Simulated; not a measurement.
## Molecular dynamics, with input and output: CH5O (part 4 of 5)

Continued. System: CH5O, multiplicity 2. Method: UKS PBE0/def2-SVP. It belongs to a series of runs on one base structure; here: dynamics from the highest image of the converged band.

Geometry of the input (Å):
```
H  -0.8694  -0.3302  -0.4803
C  0.2145  -0.2418  0.2922
O  1.1191  0.6485  -0.2104
H  -1.6579  -0.3650  -1.0639
H  0.6176  -1.2624  0.2572
H  -0.2161  0.0071  1.2782
H  0.7923  1.5438  -0.0729
```

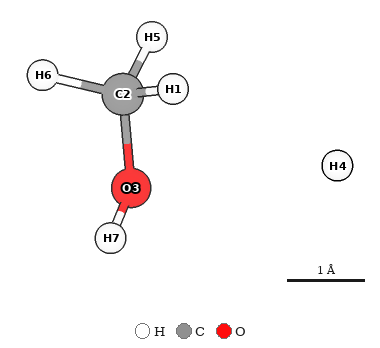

The geometry at step 116 of the log (ball-and-stick view, seen at a tilt; atoms are numbered from 1 in the order of the input).

Trajectory as extended XYZ, continued:
```
7
Properties=species:S:1:pos:R:3:forces:R:3 step=82 time_fs=41.0 energy=-3156.35172 temperature=396.8
H    -0.6459   -0.4199   -0.2373   -0.6243   0.2754  -0.2648
C     0.2650   -0.2719    0.3515   -0.5840   0.2779  -0.2108
O     1.1211    0.6666   -0.2035    1.5807  -1.5802  -0.2794
H    -2.6664   -0.1791   -2.0068   -0.0071   0.0008  -0.0064
H     0.6822   -1.2963    0.2897    0.5125   0.4567   0.5993
H    -0.0526    0.0587    1.3599    0.0900  -0.6812   0.1877
H     0.7152    1.5012   -0.3030   -0.9678   1.2506  -0.0256
7
Properties=species:S:1:pos:R:3:forces:R:3 step=84 time_fs=42.0 energy=-3156.38249 temperature=443.5
H    -0.6674   -0.4286   -0.2407    0.0535   0.3579   0.1299
C     0.2672   -0.2751    0.3557   -1.2186   0.6101  -0.6565
O     1.1235    0.6688   -0.2050    1.1572  -1.2164  -0.2248
H    -2.7102   -0.1733   -2.0448   -0.0056   0.0006  -0.0050
H     0.6828   -1.2894    0.3054    0.6482   0.1628   0.4880
H    -0.0514    0.0459    1.3646    0.0869  -0.5681   0.2048
H     0.7151    1.5135   -0.3084   -0.7216   0.6531   0.0637
7
Properties=species:S:1:pos:R:3:forces:R:3 step=86 time_fs=43.0 energy=-3156.39718 temperature=466.2
H    -0.6885   -0.4338   -0.2428    0.6158   0.3891   0.4364
C     0.2685   -0.2778    0.3593   -1.6728   0.8840  -0.9757
O     1.1265    0.6703   -0.2066    0.5158  -0.4149  -0.2096
H    -2.7541   -0.1675   -2.0828   -0.0043   0.0005  -0.0038
H     0.6895   -1.2810    0.3259    0.7301  -0.1112   0.3449
H    -0.0495    0.0278    1.3714    0.0780  -0.4146   0.2111
H     0.7082    1.5318   -0.3131   -0.2625  -0.3328   0.1967
7
Properties=species:S:1:pos:R:3:forces:R:3 step=88 time_fs=44.0 energy=-3156.39460 temperature=463.1
H    -0.7038   -0.4354   -0.2409    0.9651   0.3649   0.5947
C     0.2685   -0.2799    0.3622   -1.8082   0.9947  -1.1065
O     1.1298    0.6715   -0.2084   -0.0731   0.2373  -0.1602
H    -2.7981   -0.1617   -2.1209   -0.0032   0.0004  -0.0028
H     0.7032   -1.2735    0.3496    0.7134  -0.2460   0.1883
H    -0.0468    0.0056    1.3801    0.0717  -0.2373   0.1920
H     0.6988    1.5470   -0.3159    0.1344  -1.1139   0.2946
7
Properties=species:S:1:pos:R:3:forces:R:3 step=90 time_fs=45.0 energy=-3156.40470 temperature=479.0
H    -0.7101   -0.4336   -0.2334    1.0675   0.2922   0.5896
C     0.2670   -0.2811    0.3642   -1.5668   0.8869  -1.0238
O     1.1331    0.6729   -0.2102   -0.4700   0.4536  -0.0436
H    -2.8420   -0.1559   -2.1590   -0.0023   0.0003  -0.0019
H     0.7237   -1.2682    0.3751    0.5693  -0.1789   0.0262
H    -0.0434   -0.0188    1.3906    0.0740  -0.0532   0.1358
H     0.6905    1.5519   -0.3160    0.3284  -1.4009   0.3177
7
Properties=species:S:1:pos:R:3:forces:R:3 step=92 time_fs=46.0 energy=-3156.43691 temperature=528.0
H    -0.7062   -0.4289   -0.2203    0.9024   0.1775   0.4164
C     0.2643   -0.2817    0.3654   -0.9459   0.6121  -0.7157
O     1.1361    0.6745   -0.2121   -0.6275   0.1773   0.1376
H    -2.8860   -0.1501   -2.1971   -0.0013   0.0002  -0.0010
H     0.7495   -1.2646    0.4008    0.3101   0.0474  -0.1401
H    -0.0393   -0.0437    1.4024    0.0852   0.1236   0.0412
H     0.6853    1.5437   -0.3130    0.2770  -1.1381   0.2616
7
Properties=species:S:1:pos:R:3:forces:R:3 step=94 time_fs=47.0 energy=-3156.45972 temperature=562.2
H    -0.6939   -0.4226   -0.2033    0.4625   0.0263   0.0817
C     0.2609   -0.2817    0.3660    0.0029   0.2975  -0.1994
O     1.1387    0.6762   -0.2139   -0.5427  -0.5293   0.3604
H    -2.9300   -0.1443   -2.2352   -0.0003   0.0001  -0.0001
H     0.7783   -1.2604    0.4252   -0.0090   0.3133  -0.3058
H    -0.0344   -0.0674    1.4146    0.0990   0.2844  -0.0790
H     0.6825    1.5249   -0.3076   -0.0123  -0.3922   0.1421
7
Properties=species:S:1:pos:R:3:forces:R:3 step=96 time_fs=48.0 energy=-3156.43541 temperature=524.8
H    -0.6773   -0.4160   -0.1857   -0.1880  -0.1473  -0.3638
C     0.2574   -0.2815    0.3665    1.1368   0.0610   0.4414
O     1.1411    0.6775   -0.2154   -0.3081  -1.4114   0.5781
H    -2.9740   -0.1385   -2.2733    0.0002   0.0000   0.0003
H     0.8070   -1.2534    0.4467   -0.3138   0.4976  -0.4568
H    -0.0285   -0.0884    1.4261    0.1042   0.4245  -0.1988
H     0.6795    1.5025   -0.3009   -0.4313   0.5755  -0.0004
7
Properties=species:S:1:pos:R:3:forces:R:3 step=98 time_fs=49.0 energy=-3156.37748 temperature=436.8
H    -0.6626   -0.4109   -0.1715   -0.8326  -0.3088  -0.7816
C     0.2549   -0.2813    0.3673    2.1643  -0.0455   1.0224
O     1.1432    0.6781   -0.2166   -0.1806  -1.9487   0.7237
H    -3.0180   -0.1327   -2.3115    0.0005   0.0000   0.0005
H     0.8327   -1.2416    0.4638   -0.5374   0.5243  -0.5743
H    -0.0216   -0.1054    1.4356    0.0899   0.5410  -0.2875
H     0.6725    1.4854   -0.2941   -0.7041   1.2377  -0.1032
7
Properties=species:S:1:pos:R:3:forces:R:3 step=100 time_fs=50.0 energy=-3156.34432 temperature=386.0
H    -0.6555   -0.4086   -0.1646   -1.1340  -0.4089  -0.9678
C     0.2541   -0.2811    0.3690    2.6925  -0.0308   1.2978
O     1.1452    0.6774   -0.2174   -0.4245  -1.6974   0.7566
H    -3.0620   -0.1269   -2.3496    0.0011  -0.0001   0.0011
H     0.8534   -1.2250    0.4755   -0.6338   0.3668  -0.6416
H    -0.0140   -0.1172    1.4424    0.0510   0.6305  -0.3204
H     0.6591    1.4796   -0.2883   -0.5523   1.1398  -0.1258
7
Properties=species:S:1:pos:R:3:forces:R:3 step=102 time_fs=51.0 energy=-3156.35267 temperature=397.7
H    -0.6590   -0.4102   -0.1668   -0.8905  -0.4159  -0.8034
C     0.2554   -0.2809    0.3716    2.4971   0.0796   1.1264
O     1.1469    0.6758   -0.2178   -0.9897  -0.8090   0.7046
H    -3.1060   -0.1211   -2.3877    0.0018  -0.0002   0.0017
H     0.8681   -1.2049    0.4811   -0.5849   0.0390  -0.6491
H    -0.0058   -0.1230    1.4463   -0.0095   0.6884  -0.2889
H     0.6405    1.4844   -0.2836   -0.0243   0.4181  -0.0913
7
Properties=species:S:1:pos:R:3:forces:R:3 step=104 time_fs=52.0 energy=-3156.36303 temperature=413.2
H    -0.6708   -0.4158   -0.1765   -0.2496  -0.3429  -0.3776
C     0.2587   -0.2806    0.3752    1.7462   0.2622   0.6050
O     1.1481    0.6737   -0.2177   -1.5627   0.1578   0.6246
H    -3.1500   -0.1153   -2.4258    0.0022  -0.0002   0.0021
H     0.8773   -1.1845    0.4804   -0.4128  -0.4004  -0.5978
H     0.0023   -0.1222    1.4473   -0.0803   0.7080  -0.2055
H     0.6218    1.4932   -0.2798    0.5570  -0.3843  -0.0509
7
Properties=species:S:1:pos:R:3:forces:R:3 step=106 time_fs=53.0 energy=-3156.35457 temperature=400.8
H    -0.6849   -0.4246   -0.1898    0.4500  -0.2292   0.1038
C     0.2633   -0.2801    0.3792    0.8471   0.4579  -0.0205
O     1.1483    0.6717   -0.2172   -1.8891   0.7907   0.5491
H    -3.1940   -0.1095   -2.4638    0.0023  -0.0003   0.0022
H     0.8825   -1.1680    0.4741   -0.1912  -0.8348  -0.5002
H     0.0096   -0.1147    1.4464   -0.1449   0.6815  -0.1007
H     0.6083    1.4985   -0.2765    0.9258  -0.8658  -0.0337
7
Properties=species:S:1:pos:R:3:forces:R:3 step=108 time_fs=54.0 energy=-3156.35009 temperature=394.6
H    -0.6948   -0.4356   -0.2022    0.9586  -0.1081   0.4820
C     0.2687   -0.2793    0.3832    0.1510   0.5494  -0.5359
O     1.1474    0.6702   -0.2164   -1.8681   0.9452   0.4848
H    -3.2379   -0.1037   -2.5019    0.0022  -0.0003   0.0021
H     0.8859   -1.1594    0.4631   -0.0335  -1.1029  -0.3744
H     0.0155   -0.1007    1.4446   -0.1865   0.6026  -0.0124
H     0.6034    1.4958   -0.2736    0.9763  -0.8859  -0.0461
7
Properties=species:S:1:pos:R:3:forces:R:3 step=110 time_fs=55.0 energy=-3156.37287 temperature=429.5
H    -0.6958   -0.4476   -0.2100    1.1848   0.0017   0.6913
C     0.2742   -0.2780    0.3868   -0.1730   0.4293  -0.8320
O     1.1453    0.6692   -0.2153   -1.4868   0.6130   0.4287
H    -3.2818   -0.0979   -2.5399    0.0019  -0.0003   0.0018
H     0.8888   -1.1611    0.4484   -0.0296  -1.0757  -0.2322
H     0.0197   -0.0809    1.4426   -0.1937   0.4698   0.0280
H     0.6077    1.4848   -0.2711    0.6963  -0.4378  -0.0857
7
Properties=species:S:1:pos:R:3:forces:R:3 step=112 time_fs=56.0 energy=-3156.41093 temperature=487.6
H    -0.6855   -0.4597   -0.2114    1.1216   0.0871   0.7181
C     0.2796   -0.2764    0.3897   -0.1282   0.1038  -0.8836
O     1.1424    0.6685   -0.2140   -0.8149  -0.0959   0.3717
H    -3.3257   -0.0921   -2.5779    0.0017  -0.0003   0.0016
H     0.8914   -1.1730    0.4315   -0.1745  -0.7515  -0.0737
H     0.0220   -0.0567    1.4408   -0.1657   0.2895   0.0095
H     0.6185    1.4700   -0.2695    0.1601   0.3672  -0.1436
7
Properties=species:S:1:pos:R:3:forces:R:3 step=114 time_fs=57.0 energy=-3156.43732 temperature=528.4
H    -0.6647   -0.4709   -0.2059    0.7826   0.1333   0.5647
C     0.2849   -0.2747    0.3919    0.1772  -0.2942  -0.7073
O     1.1390    0.6678   -0.2124   -0.0840  -0.8267   0.2891
H    -3.3696   -0.0863   -2.6159    0.0018  -0.0003   0.0017
H     0.8923   -1.1919    0.4140   -0.3702  -0.2620   0.1006
H     0.0228   -0.0297    1.4391   -0.1127   0.0761  -0.0540
H     0.6308    1.4586   -0.2692   -0.3947   1.1738  -0.1949
7
Properties=species:S:1:pos:R:3:forces:R:3 step=116 time_fs=58.0 energy=-3156.44873 temperature=546.1
H    -0.6366   -0.4809   -0.1952    0.2008   0.1273   0.2488
C     0.2904   -0.2733    0.3936    0.6098  -0.6022  -0.3432
O     1.1355    0.6666   -0.2107    0.3565  -1.0232   0.1403
H    -3.4134   -0.0806   -2.6539    0.0022  -0.0004   0.0021
H     0.8897   -1.2133    0.3974   -0.5038   0.2201   0.2790
H     0.0225   -0.0020    1.4369   -0.0507  -0.1493  -0.1293
H     0.6395    1.4581   -0.2707   -0.6148   1.4279  -0.1976
7
Properties=species:S:1:pos:R:3:forces:R:3 step=118 time_fs=59.0 energy=-3156.44639 temperature=542.1
H    -0.6066   -0.4897   -0.1822   -0.5194   0.0739  -0.1644
C     0.2963   -0.2723    0.3950    1.0212  -0.7278   0.1207
O     1.1323    0.6648   -0.2088    0.3697  -0.4362  -0.0939
H    -3.4573   -0.0748   -2.6918    0.0022  -0.0004   0.0020
H     0.8823   -1.2328    0.3834   -0.5095   0.5682   0.4417
H     0.0217    0.0242    1.4334    0.0039  -0.3617  -0.1783
H     0.6426    1.4708   -0.2741   -0.3681   0.8841  -0.1278
7
Properties=species:S:1:pos:R:3:forces:R:3 step=120 time_fs=60.0 energy=-3156.41797 temperature=498.5
H    -0.5815   -0.4978   -0.1707   -1.1528   0.0156  -0.5309
C     0.3031   -0.2719    0.3965    1.2035  -0.6799   0.5185
O     1.1292    0.6628   -0.2071    0.1917   0.5564  -0.3760
H    -3.5011   -0.0690   -2.7298    0.0018  -0.0003   0.0016
H     0.8702   -1.2469    0.3737   -0.3761   0.7215   0.5696
H     0.0209    0.0470    1.4283    0.0400  -0.5360  -0.1717
H     0.6424    1.4917   -0.2787    0.0919  -0.0773  -0.0111
7
Properties=species:S:1:pos:R:3:forces:R:3 step=122 time_fs=61.0 energy=-3156.37844 temperature=438.3
H    -0.5673   -0.5057   -0.1641   -1.4198   0.0202  -0.6717
C     0.3107   -0.2721    0.3984    0.9325  -0.5316   0.6553
O     1.1263    0.6611   -0.2055    0.1182   1.3976  -0.6398
H    -3.5449   -0.0632   -2.7677    0.0015  -0.0003   0.0013
H     0.8545   -1.2542    0.3694   -0.1277   0.6672   0.6488
H     0.0205    0.0648    1.4216    0.0523  -0.6518  -0.0968
H     0.6429    1.5120   -0.2834    0.4430  -0.9014   0.1028
7
Properties=species:S:1:pos:R:3:forces:R:3 step=124 time_fs=62.0 energy=-3156.36107 temperature=411.4
H    -0.5663   -0.5133   -0.1638   -1.1976   0.1196  -0.5128
C     0.3192   -0.2726    0.4008    0.1603  -0.3440   0.4537
O     1.1234    0.6603   -0.2044    0.2680   1.7728  -0.8319
H    -3.5887   -0.0575   -2.8056    0.0014  -0.0003   0.0013
H     0.8376   -1.2553    0.3713    0.1898   0.4292   0.6722
H     0.0206    0.0763    1.4140    0.0407  -0.6977   0.0390
H     0.6476    1.5239   -0.2871    0.5374  -1.2796   0.1784
7
Properties=species:S:1:pos:R:3:forces:R:3 step=126 time_fs=63.0 energy=-3156.36734 temperature=420.4
H    -0.5766   -0.5198   -0.1683   -0.6347   0.2696  -0.1573
C     0.3277   -0.2735    0.4036   -0.8814  -0.1347   0.0284
O     1.1207    0.6604   -0.2037    0.6356   1.5795  -0.9202
H    -3.6324   -0.0517   -2.8435    0.0015  -0.0003   0.0014
H     0.8226   -1.2523    0.3795    0.5143   0.0774   0.6403
H     0.0211    0.0812    1.4068    0.0108  -0.6738   0.2088
H     0.6572    1.5239   -0.2892    0.3539  -1.1177   0.1987
7
Properties=species:S:1:pos:R:3:forces:R:3 step=128 time_fs=64.0 energy=-3156.36984 temperature=423.8
H    -0.5929   -0.5237   -0.1743    0.0022   0.3946   0.2193
C     0.3355   -0.2744    0.4064   -1.8478   0.0589  -0.4201
O     1.1184    0.6616   -0.2036    1.1716   0.8369  -0.8934
H    -3.6762   -0.0459   -2.8814    0.0016  -0.0003   0.0015
H     0.8124   -1.2486    0.3939    0.7706  -0.2603   0.5616
H     0.0216    0.0797    1.4015   -0.0247  -0.5923   0.3714
H     0.6701    1.5134   -0.2894   -0.0736  -0.4375   0.1597
7
Properties=species:S:1:pos:R:3:forces:R:3 step=130 time_fs=65.0 energy=-3156.35278 temperature=398.0
H    -0.6093   -0.5239   -0.1782    0.5205   0.4478   0.4974
C     0.3419   -0.2753    0.4088   -2.4961   0.1397  -0.7341
O     1.1169    0.6632   -0.2040    1.7520  -0.2186  -0.7760
H    -3.7199   -0.0402   -2.9193    0.0016  -0.0003   0.0015
H     0.8095   -1.2472    0.4136    0.8877  -0.4278   0.4475
H     0.0220    0.0725    1.3998   -0.0477  -0.4749   0.4812
H     0.6821    1.4991   -0.2881   -0.6179   0.5341   0.0825
7
Properties=species:S:1:pos:R:3:forces:R:3 step=132 time_fs=66.0 energy=-3156.34043 temperature=380.0
H    -0.6208   -0.5198   -0.1775    0.8374   0.4193   0.6329
C     0.3462   -0.2761    0.4107   -2.7431   0.0282  -0.8231
O     1.1163    0.6646   -0.2049    2.1118  -1.0074  -0.6410
H    -3.7636   -0.0344   -2.9571    0.0015  -0.0003   0.0014
H     0.8151   -1.2498    0.4376    0.8306  -0.3304   0.3042
H     0.0219    0.0608    1.4027   -0.0416  -0.3465   0.5004
H     0.6884    1.4896   -0.2860   -0.9966   1.2370   0.0252
7
Properties=species:S:1:pos:R:3:forces:R:3 step=134 time_fs=67.0 energy=-3156.36845 temperature=422.8
H    -0.6244   -0.5118   -0.1708    0.9246   0.3161   0.6177
C     0.3484   -0.2769    0.4119   -2.6087  -0.2388  -0.6504
O     1.1170    0.6655   -0.2062    1.9893  -0.9550  -0.5582
H    -3.8074   -0.0287   -2.9950    0.0013  -0.0002   0.0012
H     0.8284   -1.2554    0.4645    0.6233  -0.0102   0.1329
H     0.0214    0.0458    1.4102    0.0004  -0.2254   0.4150
H     0.6854    1.4915   -0.2836   -0.9301   1.1135   0.0418
7
Properties=species:S:1:pos:R:3:forces:R:3 step=136 time_fs=68.0 energy=-3156.41809 temperature=498.2
H    -0.6194   -0.5007   -0.1582    0.7643   0.1483   0.4505
C     0.3485   -0.2779    0.4126   -2.1377  -0.5209  -0.2323
O     1.1189    0.6659   -0.2078    1.4320  -0.1636  -0.5147
H    -3.8511   -0.0229   -3.0328    0.0011  -0.0002   0.0010
H     0.8477   -1.2611    0.4927    0.3341   0.3852  -0.0593
H     0.0209    0.0286    1.4217    0.0698  -0.1162   0.2434
H     0.6737    1.5036   -0.2808   -0.4636   0.2674   0.1115
7
Properties=species:S:1:pos:R:3:forces:R:3 step=138 time_fs=69.0 energy=-3156.44024 temperature=532.3
H    -0.6072   -0.4883   -0.1415    0.3500  -0.0708   0.1372
C     0.3469   -0.2793    0.4132   -1.3681  -0.6750   0.3619
O     1.1217    0.6662   -0.2098    0.7420   0.7304  -0.4433
H    -3.8947   -0.0172   -3.0706    0.0010  -0.0002   0.0009
H     0.8702   -1.2631    0.5203    0.0386   0.7031  -0.2550
H     0.0211    0.0103    1.4355    0.1455  -0.0126   0.0309
H     0.6577    1.5181   -0.2769    0.0910  -0.6750   0.1674
7
Properties=species:S:1:pos:R:3:forces:R:3 step=140 time_fs=70.0 energy=-3156.42487 temperature=509.2
H    -0.5917   -0.4766   -0.1235   -0.2614  -0.3148  -0.2786
C     0.3443   -0.2812    0.4140   -0.3829  -0.6337   1.0121
O     1.1249    0.6669   -0.2120    0.1647   1.2432  -0.3054
H    -3.9384   -0.0114   -3.1084    0.0009  -0.0001   0.0008
H     0.8931   -1.2585    0.5454   -0.2046   0.8489  -0.4312
H     0.0227   -0.0081    1.4496    0.2025   0.0948  -0.1688
H     0.6424    1.5265   -0.2714    0.4808  -1.2382   0.1712
7
Properties=species:S:1:pos:R:3:forces:R:3 step=142 time_fs=71.0 energy=-3156.40004 temperature=471.6
H    -0.5788   -0.4679   -0.1081   -0.8726  -0.5327  -0.6751
C     0.3413   -0.2837    0.4157    0.5932  -0.4150   1.5346
O     1.1282    0.6683   -0.2143   -0.1918   1.2206  -0.1061
H    -3.9821   -0.0057   -3.1462    0.0008  -0.0001   0.0007
H     0.9141   -1.2459    0.5664   -0.3545   0.7852  -0.5667
H     0.0262   -0.0256    1.4622    0.2218   0.2104  -0.3108
H     0.6316    1.5233   -0.2644    0.6030  -1.2684   0.1234
7
Properties=species:S:1:pos:R:3:forces:R:3 step=144 time_fs=72.0 energy=-3156.39419 temperature=462.4
H    -0.5740   -0.4642   -0.0991   -1.1677  -0.6595  -0.8692
C     0.3387   -0.2864    0.4185    1.2061  -0.0876   1.7103
O     1.1314    0.6704   -0.2168   -0.2834   0.6762   0.1281
H    -4.0257    0.0001   -3.1840    0.0008  -0.0001   0.0007
H     0.9318   -1.2259    0.5821   -0.3825   0.5118  -0.6443
H     0.0318   -0.0411    1.4718    0.1957   0.3322  -0.3672
H     0.6263    1.5084   -0.2561    0.4310  -0.7730   0.0416
7
Properties=species:S:1:pos:R:3:forces:R:3 step=146 time_fs=73.0 energy=-3156.40276 temperature=474.8
H    -0.5801   -0.4668   -0.0983   -0.9421  -0.6575  -0.7456
C     0.3372   -0.2892    0.4227    1.2157   0.2796   1.4182
O     1.1345    0.6730   -0.2191   -0.1275  -0.2547   0.3618
H    -4.0694    0.0058   -3.2218    0.0008  -0.0001   0.0007
H     0.9459   -1.2012    0.5916   -0.2795   0.0625  -0.6555
H     0.0393   -0.0534    1.4779    0.1279   0.4509  -0.3301
H     0.6250    1.4862   -0.2475    0.0049   0.1193  -0.0495
7
Properties=species:S:1:pos:R:3:forces:R:3 step=148 time_fs=74.0 energy=-3156.39594 temperature=464.2
H    -0.5949   -0.4756   -0.1044   -0.3154  -0.5472  -0.3720
C     0.3365   -0.2918    0.4281    0.7400   0.6305   0.7584
O     1.1375    0.6753   -0.2213    0.0982  -1.1984   0.5558
H    -4.1130    0.0116   -3.2596    0.0007  -0.0001   0.0006
H     0.9573   -1.1758    0.5949   -0.0794  -0.4738  -0.6067
H     0.0479   -0.0614    1.4809    0.0313   0.5509  -0.2135
H     0.6238    1.4652   -0.2394   -0.4754   1.0381  -0.1225
7
Properties=species:S:1:pos:R:3:forces:R:3 step=150 time_fs=75.0 energy=-3156.37345 temperature=430.2
H    -0.6127   -0.4896   -0.1140    0.3936  -0.3824   0.0689
C     0.3365   -0.2939    0.4340    0.1551   0.8813  -0.0147
O     1.1405    0.6770   -0.2231    0.0501  -1.5918   0.6865
H    -4.1567    0.0173   -3.2974    0.0006  -0.0001   0.0005
H     0.9680   -1.1550    0.5924    0.1209  -0.9388  -0.5219
H     0.0569   -0.0642    1.4819   -0.0726   0.6125  -0.0553
H     0.6181    1.4539   -0.2324   -0.6476   1.4193  -0.1640
```

Run time: the PBE0/def2-SVP dynamics run behind this (7 atoms in its input) took 4.6 min of wall time on one thread of Arm Neoverse V2, with a peak memory of 0.11 GiB. Launch command: `dft run input.yaml --threads 1 --pin off --max-ram 2048MiB --backend cpu --events-out ev --progress --plain --runs-dir out`. The host was shared with other jobs. The program was a development build.
